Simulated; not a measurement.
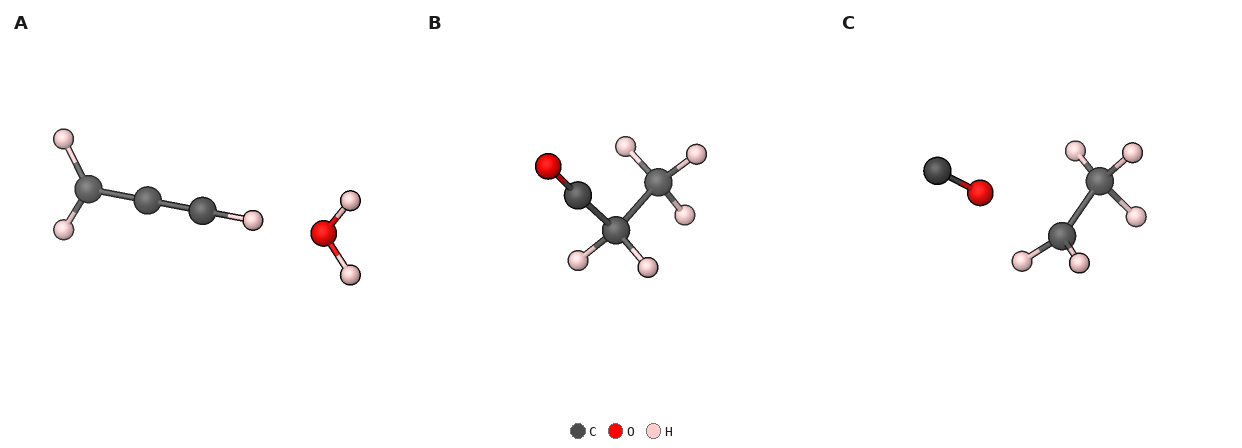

3 stationary structures of one formula. State: charge +1, singlet. Geometries: PBE-D4/def2-SVP. Electronic energies: PBE-D4/def2-SVP, without zero-point energy. No frequency run is at hand to confirm each as a minimum. Each is one conformer, not always the lowest.

Which is lowest in energy, and by how much?

Answer. B is lowest; C lies 51.7 kcal/mol above it, A lies 72.5 kcal/mol above it.

Time and hardware: 3 timed runs behind this (inputs of 9 atoms) took 15 to 42 s of wall time each, on 2 threads of Arm Neoverse V1. The hosts were shared with other jobs. The program was a development build.
